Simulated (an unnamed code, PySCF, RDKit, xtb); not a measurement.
**SnPHF2: from the formula to a structure**

Only the formula SnPHF2 is given. Aim: find the structure of lowest free energy at 298.15 K, then its properties.

The funnel: GFN2-xTB relaxations, single points with a density functional, relaxations at B3LYP-D3(BJ)/def2-SVP, harmonic vibrations, and a last energy at a higher level. All values are calculated.

6 further runs of the same task are left out: 6 set aside as unsound or not needed.

**1. Candidates**

A program enumerates the bonding patterns with one Lewis structure each (two rings at most, one unusual centre or charged pair), with their diastereomers. O–O, O–halogen and N–halogen bonds and N–N–N chains are not drawn. That gives 8 candidates.

| label | SMILES | spin |
| --- | --- | --- |
| c024 | F/[P]=[SnH]/[F] | singlet |
| c324 | [F][Sn]([F])=[PH] | singlet |
| c473 | F/[P]=[SnH]\[F] | singlet |
| c564 | F[P@H]#[Sn][F] | singlet |
| c643 | F[P@@H]#[Sn][F] | singlet |
| c675 | F[P](F)#[SnH] | singlet |
| c814 | F[PH](F)=[Sn] | singlet |
| c876 | F[PH](F)=[Sn] | triplet |

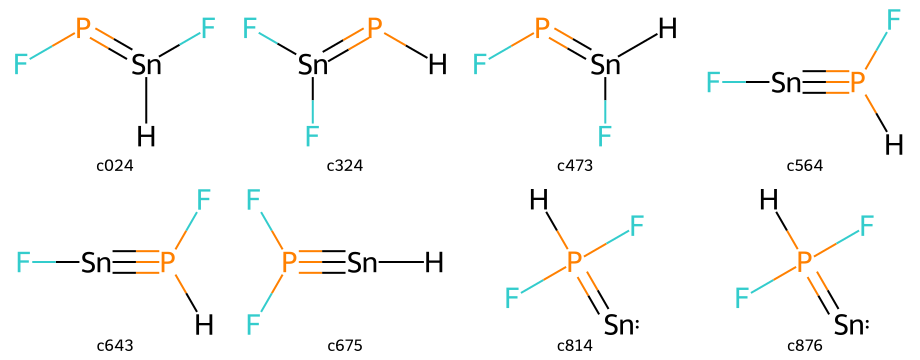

Structural formulas of the candidates.

Candidates are built by distance geometry, with a force field where one applies, in up to four conformers (letters a to d). 16 starts with atoms placed at random are added, to find patterns that the rules miss.

**2. Search with GFN2-xTB**

All 25 starts are relaxed the same way. One of them, c876a (enumerated, embedded by distance geometry and UFF), in full:

start.xyz

```xyz
5
c876a
F      0.077815    -0.355555    -1.388952
F     -0.394281    -1.430303     1.054624
P     -0.724921    -0.116543     0.017303
Sn    -2.899738    -0.122161    -0.341133
H     -0.296110     1.090031     0.679757
```

Command:

```bash
$ xtb start.xyz --gfn 2 --opt --uhf 2
```

Standard output (excerpt; [...] marks lines left out):

```text
* xtb version 6.7.1
[...]
          :  # basis functions                  29          :
[...]
          :  # electrons                        24          :
[...]
          :  Hamiltonian                  GFN2-xTB          :
[...]
          :  net charge                          0          :
          :  unpaired electrons                  2          :
[...]
   *** convergence criteria satisfied after 14 iterations ***
[...]
   *** GEOMETRY OPTIMIZATION CONVERGED AFTER 10 ITERATIONS ***
[...]
   *** convergence criteria satisfied after 3 iterations ***
[...]
         ::                     SUMMARY                     ::
         :::::::::::::::::::::::::::::::::::::::::::::::::::::
         :: total energy             -14.627950200070 Eh    ::
         :: gradient norm              0.000268811675 Eh/a0 ::
         :: HOMO-LUMO gap              2.414244131630 eV    ::
         ::.................................................::
         :: SCC energy               -14.650402096861 Eh    ::
         :: -> isotropic ES            0.027919170459 Eh    ::
         :: -> anisotropic ES         -0.001312163692 Eh    ::
         :: -> anisotropic XC         -0.001387829326 Eh    ::
         :: -> dispersion             -0.003252363065 Eh    ::
         :: repulsion energy           0.022451896791 Eh    ::
         :: add. restraining           0.000000000000 Eh    ::
         :: total charge              -0.000000000000 e     ::
         :::::::::::::::::::::::::::::::::::::::::::::::::::::
[...]
        13        1.0000           -0.3192757              -8.6879 (HOMO)
        14                         -0.2305539              -6.2737 (LUMO)
[...]
     #   Z          covCN         q      C6AA      α(0)
     1   9 F        0.740    -0.175    10.986     3.915
     2   9 F        0.740    -0.175    10.985     3.914
     3  15 P        3.392     0.189   152.117    22.155
     4  50 Sn       0.936     0.068   520.559    50.079
     5   1 H        0.976     0.093     1.845     2.123
[...]
     #   Z sym  total        # sym  WBO       # sym  WBO       # sym  WBO
 ---------------------------------------------------------------------------
     1   9 F    1.314 --     3 P    1.204
     2   9 F    1.314 --     3 P    1.204
     3  15 P    4.434 --     2 F    1.204     1 F    1.204     4 Sn   1.146
                             5 H    0.879
     4  50 Sn   1.340 --     3 P    1.146
     5   1 H    0.991 --     3 P    0.879
 ---------------------------------------------------------------------------
[...]
molecular dipole:
                 x           y           z       tot (Debye)
 q only:       -0.720       0.635       0.143
   full:       -0.858       0.669       0.132       2.785
molecular quadrupole (traceless):
[...]
          | TOTAL ENERGY              -14.627950200070 Eh   |
          | GRADIENT NORM               0.000268811675 Eh/α |
          | HOMO-LUMO GAP               2.414244131630 eV   |
           -------------------------------------------------
[...]
```

**3. Distinct minima at GFN2-xTB**

24 of the 25 relaxations converged; 13 ended on a minimum already found. 11 distinct structures remain:

```
label             start        SMILES after     spin  energy (kcal/mol)        note
c643a  drawn and random    [F][PH][Sn][F] ‡  singlet                0.0            
 c986  random and drawn    [F][PH][Sn][F] ‡  singlet                5.0            
c675a  drawn and random  [F][P]([F])[SnH] ‡  singlet               12.9            
c324a             drawn  [F][Sn]([F])[PH] ‡  singlet               33.7            
c024a             drawn    [F][P][SnH][F] ‡  singlet               37.7            
c473a             drawn    [F][P][SnH][F] ‡  singlet               42.5            
c814a             drawn  [F][PH]([F])[Sn] ‡  singlet               49.5            
c876a             drawn  [F][PH]([F])[Sn] ‡  triplet               53.6            
 c875            random          F.F[P][Sn]  singlet               54.0  fell apart
 c730            random          F.F[P][Sn]  singlet               61.4  fell apart
 c094            random          F.F[P][Sn]  singlet               61.4  fell apart
```

‡ marks the bonded skeleton alone, with all bonds drawn single: no Lewis structure was assigned that passes a check against the bond lengths.

GFN2-xTB has no spin polarisation, so it can't rank spin states and is rough for open shells.

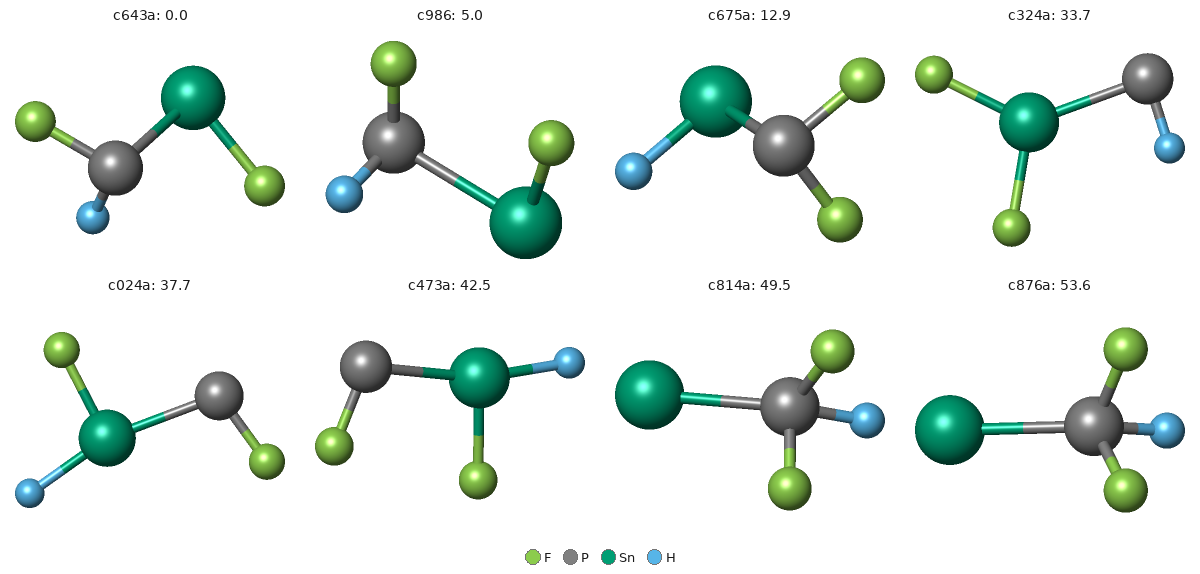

The 8 lowest minima that did not fall apart, with their GFN2-xTB energies in kcal/mol.

**4. Single points on the low minima**

A choice of the minima (the low ones first, few conformers of a pattern, up to a cap) and the lowest that fell apart get a single point at r2SCAN-D4/def2-SVP on the tight-binding geometry, and one at HF/STO-3G for comparison. The lowest singlets are also tried as triplets at the same geometry (label ending in t). The first, c643a:

input.yaml

```yaml
basis:
  gaussian:
    orbitals: def2-SVP
crystal:
  periodic: [false, false, false]
  atoms:
    - symbol: F
      position_ang: [0.184601, 1.751007, -0.019509]
    - symbol: F
      position_ang: [-2.255218, -2.150845, 0.105843]
    - symbol: P
      position_ang: [-0.823175, 0.604230, -0.703763]
    - symbol: Sn
      position_ang: [-1.604068, -0.696427, 1.393951]
    - symbol: H
      position_ang: [0.238375, -0.332406, -0.835815]
hamiltonian:
  xc: r2scan
  dispersion: d4
scf:
  lower_state_search: "off"
output: {orbitals: {seedname: orbitals}}
```

Command:

```bash
$ dft run input.yaml --threads 1 --pin off --max-ram 2610MiB --events-out events.jsonl --progress --plain --runs-dir runs
```

Standard output (excerpt; [...] marks lines left out):

```text
Warning: RAYON_NUM_THREADS=1 ignored (pool sized by the plan → 1); use --threads N
Functional definition: r2SCAN
  name "r2SCAN"
[...]
852 factors; their error is unknown
[...]
mean field -20563.04070800 eV, -755.6778078894 hartree, gradient 4.9e-6 eV, S^2 0.000000; 0 other end points of the search recorded, 0 dependent functions left out
reference -20563.04071681 eV, -755.6778082132 hartree; 28, 28 occupied and 49, 49 virtual orbitals, 852 factors
Total energy: -20563.06739855 eV, -755.6787887491 hartree
Checks for a lower state left out: stability, starts, cluster_reference, orbital_swaps, neighbouring_geometries, increment
```

Run time: 1.1 s. Hardware: 1 thread of Intel Xeon 6975P-C (Granite Rapids), shared host.

Relative energies in kcal/mol, each column from its lowest structure that stays in one piece:

```
 label              SMILES     spin  GFN2-xTB  HF/STO-3G  r2SCAN-D4/def2-SVP
 c643a    [F][PH][Sn][F] ‡  singlet       0.0        0.0                 0.0
  c986    [F][PH][Sn][F] ‡  singlet       5.0        2.5                 2.9
 c675a  [F][P]([F])[SnH] ‡  singlet      12.9        9.9                17.8
 c876a  [F][PH]([F])[Sn] ‡  triplet      53.6       45.0                17.9
 c324a  [F][Sn]([F])[PH] ‡  singlet      33.7       36.4                19.2
  c875          F.F[P][Sn]  singlet      54.0       47.9                20.1
c675at  [F][P]([F])[SnH] ‡  triplet         –          –                35.2
c643at    [F][PH][Sn][F] ‡  triplet         –          –                36.3
```

‡ marks the bonded skeleton alone, with all bonds drawn single: no Lewis structure was assigned that passes a check against the bond lengths.

**5. Refinement at B3LYP-D3(BJ)/def2-SVP**

5 candidates are relaxed at B3LYP-D3(BJ)/def2-SVP (chosen among the lowest in one piece, with other spins of them). The first, c643a:

input.yaml

```yaml
crystal:
  periodic: [false, false, false]
  atoms:
    - {symbol: F, position_ang: [0.184601, 1.751007, -0.019509]}
    - {symbol: F, position_ang: [-2.255218, -2.150845, 0.105843]}
    - {symbol: P, position_ang: [-0.823175, 0.604230, -0.703763]}
    - {symbol: Sn, position_ang: [-1.604068, -0.696427, 1.393951]}
    - {symbol: H, position_ang: [0.238375, -0.332406, -0.835815]}
basis:
  gaussian:
    orbitals: def2-SVP
hamiltonian:
  xc: {name: B3LYP}
  dispersion: d3bj
scf:
  lower_state_search: off
relax:
  f_tol: 0.003
```

Command:

```bash
$ dft run input.yaml --threads 1 --pin off --max-ram 2610MiB --events-out events.jsonl --progress --plain --runs-dir runs
```

Standard output (excerpt; [...] marks lines left out):

```text
Warning: RAYON_NUM_THREADS=1 ignored (pool sized by the plan → 1); use --threads N
[...]
Functional definition: B3LYP
  name "B3LYP"
[...]
888 factors; integrals over basis functions are off by at most 2.7e-4 eV
[...]
mean field -20566.36163256 eV, -755.7998496161 hartree, gradient 4.7e-6 eV, S^2 0.000000; 0 other end points of the search recorded, 0 dependent functions left out
[...]
reference -20566.36183324 eV, -755.7998569908 hartree; 28, 28 occupied and 49, 49 virtual orbitals, 888 factors
relax step   1: F+E_penalty+E_count = -20566.58828002 eV  Δ(F+E_penalty+E_count) = +0.000e0 eV  max|allowed force component| = 1.041e0 eV/Å  Δτ_max = 0.0000 Å  (15 SCF iters, accepted)
[...]
relax step   3: F+E_penalty+E_count = -20566.65879006 eV  Δ(F+E_penalty+E_count) = -4.601e-2 eV  max|allowed force component| = 8.427e-1 eV/Å  Δτ_max = 0.1618 Å  (21 SCF iters, accepted)
[...]
relax step  10: F+E_penalty+E_count = -20566.69319703 eV  Δ(F+E_penalty+E_count) = +4.265e-5 eV  max|allowed force component| = 1.889e-2 eV/Å  Δτ_max = 0.0076 Å  (15 SCF iters, rejected (line search))
[...]
relax step  11: F+E_penalty+E_count = -20566.69325112 eV  Δ(F+E_penalty+E_count) = -1.144e-5 eV  max|allowed force component| = 1.790e-3 eV/Å  Δτ_max = 0.0027 Å  (15 SCF iters, accepted)
Total energy: -20566.69345688 eV, -755.8120439349 hartree
Atom 0 at     0.123125     1.747765     0.100567 Å, force     0.000824     0.000995     0.001024 eV/Å
Atom 1 at    -2.291691    -2.179711     0.227498 Å, force     0.000254    -0.000137     0.000119 eV/Å
Atom 2 at    -0.753600     0.649857    -0.780801 Å, force    -0.001790     0.000022    -0.000382 eV/Å
Atom 3 at    -1.610336    -0.690097     1.325293 Å, force     0.000027     0.000381    -0.000533 eV/Å
Atom 4 at     0.273017    -0.352256    -0.931850 Å, force     0.000685    -0.001260    -0.000229 eV/Å
Dipole moment:    -0.002544    -0.003122     0.392265 e Å
Checks for a lower state left out: stability, starts, cluster_reference, orbital_swaps, neighbouring_geometries, increment
```

It took 16 s on 1 thread of Intel Xeon 6975P-C (Granite Rapids), shared host.

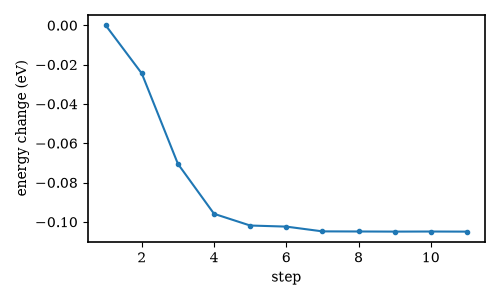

Energy along the run, all evaluated steps.

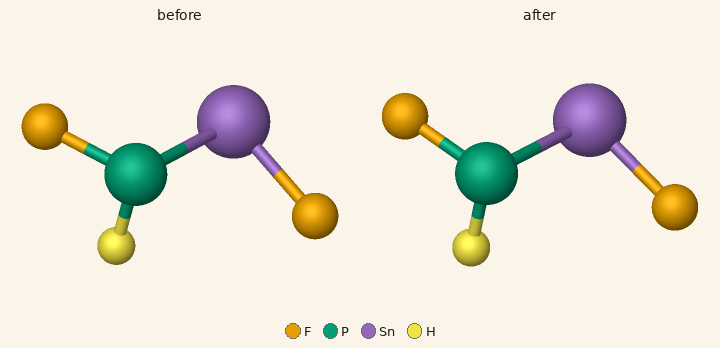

Before and after, at one scale.

After the run. Bond lengths: F1–P3 1.659 Å, F2–Sn4 1.972 Å, P3–Sn4 2.639 Å, P3–H5 1.443 Å. Angles: F1–P3–Sn4 94.8°, F2–Sn4–P3 92.9°, F1–P3–H5 98.0°, Sn4–P3–H5 87.8°.

**6. The relaxed candidates**

```
label     spin  r2SCAN-D4/def2-SVP (kcal/mol)  B3LYP-D3(BJ)/def2-SVP, relaxed (kcal/mol)  time
c643a  singlet                            0.0                                        0.0  16 s
 c986  singlet                            2.9                                        2.7  18 s
c324a  singlet                           19.2                                       14.7  12 s
c675a  singlet                           17.8                                       16.1  22 s
c876a  triplet                           17.9                                       21.5  21 s
```

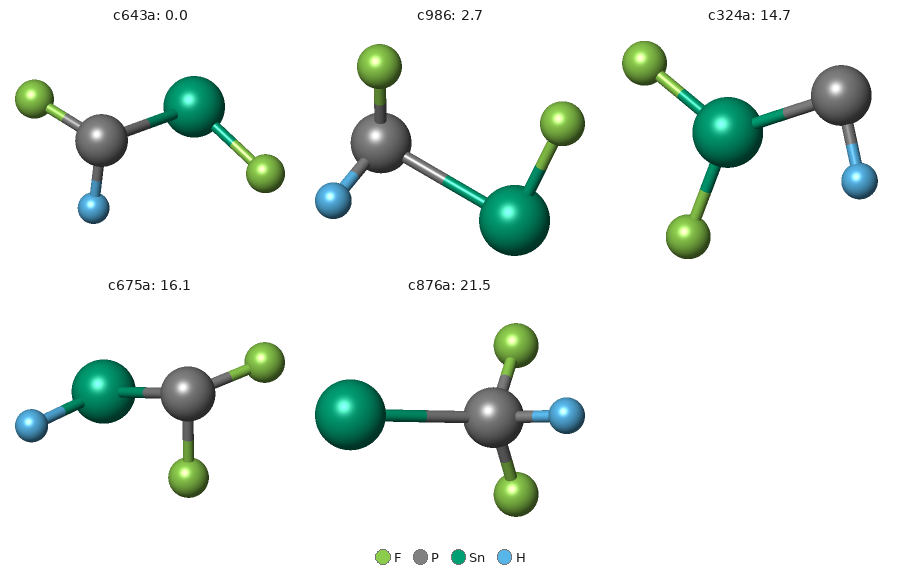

The relaxed structures, with energies at B3LYP-D3(BJ)/def2-SVP in kcal/mol.

**7. Are they minima? Harmonic frequencies**

The lowest few in one piece go on as finalists (c675a, c876a drop out). Harmonic vibrations at B3LYP-D3(BJ)/def2-SVP test each finalist and give the zero-point energy and the thermal terms. The first, c643a:

input.yaml

```yaml
crystal:
  periodic: [false, false, false]
  atoms:
    - {symbol: F, position_ang: [0.123125, 1.747765, 0.100567]}
    - {symbol: F, position_ang: [-2.291691, -2.179711, 0.227498]}
    - {symbol: P, position_ang: [-0.753600, 0.649857, -0.780801]}
    - {symbol: Sn, position_ang: [-1.610336, -0.690097, 1.325293]}
    - {symbol: H, position_ang: [0.273017, -0.352256, -0.931850]}
basis:
  gaussian: {orbitals: def2-SVP}
hamiltonian: {xc: {name: B3LYP}, dispersion: d3bj}
scf: {lower_state_search: off}
phonons: {}
```

Command:

```bash
$ dft run input.yaml --threads 1 --pin off --max-ram 2610MiB --events-out events.jsonl --progress --plain --runs-dir runs
```

Standard output (excerpt; [...] marks lines left out):

```text
Warning: RAYON_NUM_THREADS=1 ignored (pool sized by the plan → 1); use --threads N
[... 2 set-up lines as earlier in the session ...]
[...]
888 factors; integrals over basis functions are off by at most 2.6e-4 eV
[...]
mean field -20566.46819269 eV, -755.8037656287 hartree, gradient 3.9e-6 eV, S^2 0.000000; 0 other end points of the search recorded, 0 dependent functions left out
[...]
reference -20566.46839831 eV, -755.8037731849 hartree; 28, 28 occupied and 49, 49 virtual orbitals, 888 factors
[...]
888 factors; integrals over basis functions are off by at most 2.6e-4 eV
mean field -20566.46818412 eV, -755.8037653136 hartree, gradient 1.9e-6 eV, S^2 0.000000; 0 other end points of the search recorded, 0 dependent functions left out
[...]
reference -20566.46838973 eV, -755.8037728696 hartree; 28, 28 occupied and 49, 49 virtual orbitals, 888 factors
[...]
888 factors; integrals over basis functions are off by at most 2.6e-4 eV
[...]
mean field -20566.46820885 eV, -755.8037662223 hartree, gradient 2.7e-6 eV, S^2 0.000000; 0 other end points of the search recorded, 0 dependent functions left out
[...]
reference -20566.46841447 eV, -755.8037737786 hartree; 28, 28 occupied and 49, 49 virtual orbitals, 888 factors
Total energy: -20566.69346171 eV, -755.8120441123 hartree
Atom 0 at     0.123125     1.747765     0.100567 Å, force     0.000716     0.001044     0.000979 eV/Å
Atom 1 at    -2.291691    -2.179711     0.227498 Å, force     0.000186    -0.000042     0.000073 eV/Å
Atom 2 at    -0.753600     0.649857    -0.780801 Å, force    -0.001711    -0.000049    -0.000357 eV/Å
Atom 3 at    -1.610336    -0.690097     1.325293 Å, force     0.000099     0.000312    -0.000471 eV/Å
Atom 4 at     0.273017    -0.352256    -0.931850 Å, force     0.000710    -0.001264    -0.000224 eV/Å
Dipole moment:    -0.002544    -0.003123     0.392267 e Å
Vibrations: 53.39 66.48 154.36 301.06 444.82 594.83 774.52 914.48 2285.47 cm⁻¹, zero-point energy 0.346499 eV
Checks for a lower state left out: stability, starts, cluster_reference, orbital_swaps, neighbouring_geometries, increment
```

It took 38 s on 1 thread of Intel Xeon 6975P-C (Granite Rapids), shared host.

**8. Thermal terms of the finalists**

At 298.15 K and 1 atm, ideal gas, rigid rotor and harmonic oscillator:

| label | SMILES | spin | point group | lowest mode (cm⁻¹) | zero-point (kcal/mol) | G − E (kcal/mol) |
| --- | --- | --- | --- | --- | --- | --- |
| c643a | [F][PH][Sn][F] ‡ | singlet | C1 | 53 | 8.0 | -13.0 |
| c986 | [F][PH][Sn][F] ‡ | singlet | C1 | 43 | 8.0 | -13.0 |
| c324a | [F][Sn]([F])=[PH] | singlet | Cs | 91 | 7.8 | -12.2 |

Chiral structures get −RT ln 2 for their mirror image.

‡ marks the bonded skeleton alone, with all bonds drawn single: no Lewis structure was assigned that passes a check against the bond lengths.

**9. Last filter: a higher level**

Each finalist gets a single point at CCSD(T)/def2-TZVP.

c643a, CCSD(T)/def2-TZVP:

input.yaml: that of step 7 with these lines changed.

```diff
@@ -9,5 +9,6 @@
 basis:
-  gaussian: {orbitals: def2-SVP}
-hamiltonian: {xc: {name: B3LYP}, dispersion: d3bj}
-scf: {lower_state_search: off}
-phonons: {}
+  gaussian:
+    orbitals: def2-TZVP
+correlation:
+  method: ccsd_t
+  frozen_orbitals: {H: 0, F: 1, P: 5, Sn: 4}
```

Command:

```bash
$ dft run input.yaml --threads 1 --pin off --max-ram 2610MiB --events-out events.jsonl --progress --plain --runs-dir runs
```

Standard output (excerpt; [...] marks lines left out):

```text
Warning: RAYON_NUM_THREADS=1 ignored (pool sized by the plan → 1); use --threads N
Functional definition: HF
  name "HF"
[...]
1162 factors; integrals over basis functions are off by at most 7.8e-4 eV
[...]
mean field -20509.36138746 eV, -753.7051292446 hartree, gradient 3.5e-6 eV, S^2 0.000000; 0 other end points of the search recorded, 0 dependent functions left out
11 core orbitals not correlated: weight in the atoms' cores, before any rotation towards them, 1.000 or more for the frozen orbitals, at most 0.000 for the correlated occupied ones
reference -20509.36138746 eV, -753.7051292446 hartree; 17, 17 occupied and 127, 127 virtual orbitals, 1162 factors
second order -25.72869681 eV of doubles, -0.00000000 eV of singles
cycle   1  -25.19941594 eV  change    5.3e-1 eV  update   1.3e-1
[...]
cycle  13  -25.97049497 eV  change    5.1e-7 eV  update   9.6e-6
perturbative correction -0.86609497 eV, -0.0318284031 hartree
Total energy: -20536.19797740 eV, -754.6913557344 hartree
```

It took 31 s on 1 thread of Intel Xeon 6975P-C (Granite Rapids), shared host; peak memory 1.3 GiB.

**10. c986 at CCSD(T)/def2-TZVP**

input.yaml

```yaml
crystal:
  periodic: [false, false, false]
  atoms:
    - symbol: F
      position_ang: [-1.203977, 0.040175, 0.712415]
    - symbol: F
      position_ang: [1.840791, 0.998787, 0.929468]
    - symbol: P
      position_ang: [-1.047314, 0.526949, -0.849633]
    - symbol: Sn
      position_ang: [1.593871, 0.768722, -1.006223]
    - symbol: H
      position_ang: [-0.921761, -0.772202, -1.467805]
basis:
  gaussian: {orbitals: def2-TZVP}
magnetization: {spin_polarized: false}
correlation: {method: ccsd_t, frozen_orbitals: {H: 0, F: 1, P: 5, Sn: 4}}
```

Command:

```bash
$ dft run input.yaml --threads 1 --pin off --max-ram 2610MiB --events-out events.jsonl --progress --plain --runs-dir runs
```

Standard output (excerpt; [...] marks lines left out):

```text
Warning: RAYON_NUM_THREADS=1 ignored (pool sized by the plan → 1); use --threads N
[... 2 set-up lines as earlier in the session ...]
[...]
1162 factors; integrals over basis functions are off by at most 8.6e-4 eV
[...]
mean field -20509.24926880 eV, -753.7010089601 hartree, gradient 3.0e-6 eV, S^2 0.000000; 0 other end points of the search recorded, 0 dependent functions left out
11 core orbitals not correlated: weight in the atoms' cores, before any rotation towards them, 1.000 or more for the frozen orbitals, at most 0.000 for the correlated occupied ones
reference -20509.24926880 eV, -753.7010089601 hartree; 17, 17 occupied and 127, 127 virtual orbitals, 1162 factors
second order -25.73368165 eV of doubles, -0.00000000 eV of singles
cycle   1  -25.19797712 eV  change    5.4e-1 eV  update   1.4e-1
[...]
cycle  13  -25.97601086 eV  change   -1.2e-5 eV  update   1.7e-5
perturbative correction -0.87209657 eV, -0.0320489579 hartree
Total energy: -20536.09737624 eV, -754.6876587100 hartree
```

Wall time 31 s (1 thread of Intel Xeon 6975P-C (Granite Rapids), shared host); peak memory 1.3 GiB.

(Part 1 of 2 ends here.)
